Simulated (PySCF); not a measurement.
C₄H₁₂OSi₂ (SMILES CCO/C([SiH3])=C/[SiH3])

```csv
atom,x (Å),y (Å),z (Å)
C,3.2237,-0.0361,0.4900
C,1.8715,-0.4434,-0.0733
O,0.8915,0.4058,0.4875
C,-0.4212,0.2464,0.1402
Si,-1.4212,1.5515,1.0826
C,-0.8960,-0.6679,-0.7107
Si,-2.6954,-0.8660,-1.1699
H,3.2190,-0.1322,1.5726
H,4.0022,-0.6722,0.0778
H,3.4352,0.9992,0.2355
H,1.8674,-0.3463,-1.1688
H,1.6493,-1.4897,0.1822
H,-2.4075,0.8882,1.9401
H,-0.4775,2.3240,1.8878
H,-2.1160,2.4202,0.1285
H,-0.2051,-1.3573,-1.1830
H,-3.5167,-1.1822,0.0034
H,-3.2241,0.3454,-1.8062
H,-2.7890,-1.9781,-2.1236
```

Geometry: GFN2-xTB.

Level of theory: PBE0/pcSseg-1, SCF density, gas phase, non-relativistic (PySCF).

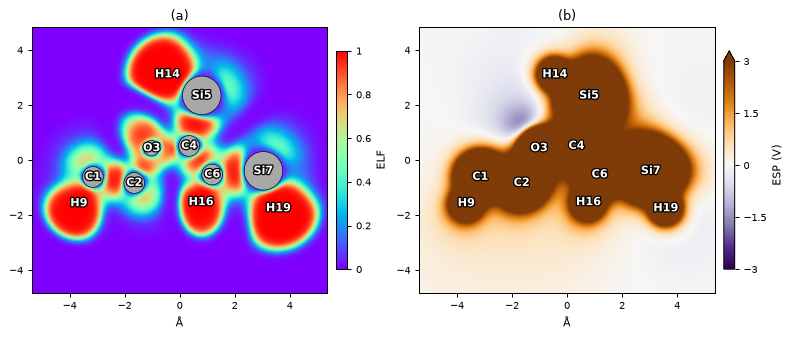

Figure 1. (a) electron localisation function; (b) molecular electrostatic potential on the plane of atoms C4, C6 and H16. Grey discs cover the atomic cores in the ELF map.

**Describe what can be read from this map.**

- The plane passes through C, O, Si and H nuclei.
- C–C (1.34 Å): the ELF peaks at about 0.90 between the atoms; a short, multiple covalent bond.
- C–O (1.37 Å): the ELF peaks at about 0.90 between the atoms: a polar covalent bond.
- C–Si (1.87 Å): the ELF peaks at about 0.95 between the atoms, as expected for localised, covalent bonding.
- C–H (1.08 Å): the ELF climbs to about 1 towards the hydrogen, as it does in any bond to H: an ordinary covalent bond to hydrogen.
- C–O (1.41 Å): the ELF peaks at about 0.90 between the atoms, as expected for a shared but strongly polarised pair.
- The ELF also peaks beside O3, away from the bonds: lone-pair regions.
- In this plane, outside the dense part of the molecule, the potential is most negative (−1.5 V) near O3.

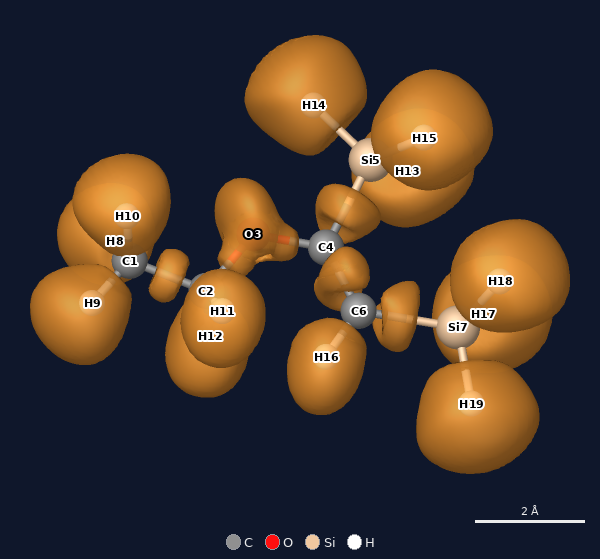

Figure 2. Isosurface of the ELF at 0.75 (orange), seen at a tilt. Only the valence region is drawn (cores and ρ < 0.01 e/Å³ removed).

**Where are the electrons localised?**

At this value the surface marks out two regions between bonded C–C atoms (shared pairs), two regions between bonded C–Si atoms (shared pairs), twelve regions around hydrogen nuclei and one region on O in which the atom's valence shell and bonds are merged.

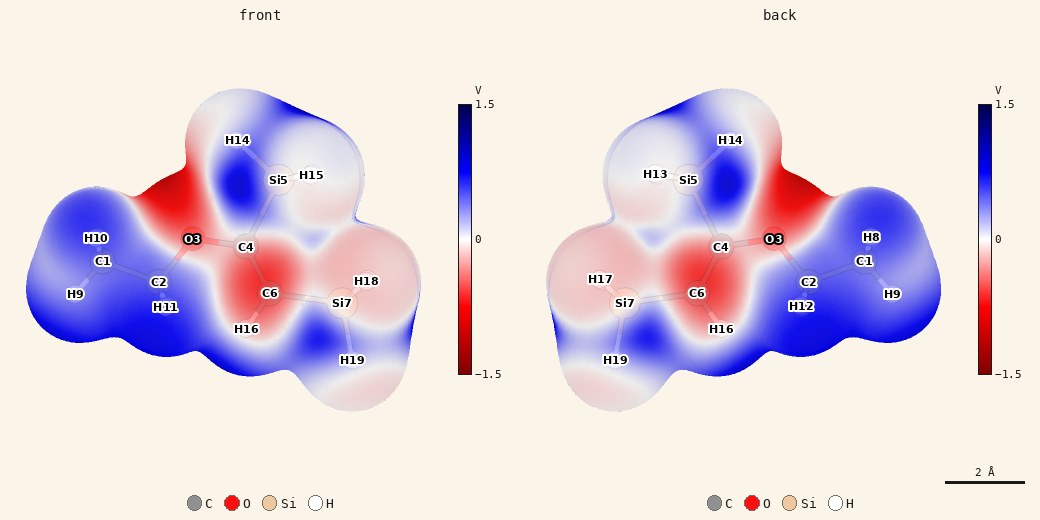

Figure 3. The molecular electrostatic potential painted on the density surface at 0.002 e/bohr³, seen from the front and from behind; the colour scale runs from red (negative) to blue (positive).

**Describe the electrostatic potential map.**

The most negative region (about −1.0 V, or −23 kcal/mol for a unit charge) lies over O3, the most positive (about +1.0 V, or +23 kcal/mol for a unit charge) over Si5. O3 is a likely acceptor of a hydrogen bond.

**How polar is the molecule by this calculation?**

Its dipole moment is 1.68 D.

Cost: the PBE0/pcSseg-1 NMR shielding run behind this (19 atoms in its input) needed 64 s (wall time) on one thread of Arm Neoverse N1, with a peak memory of 0.85 GiB. The host was shared, so the time is rough.
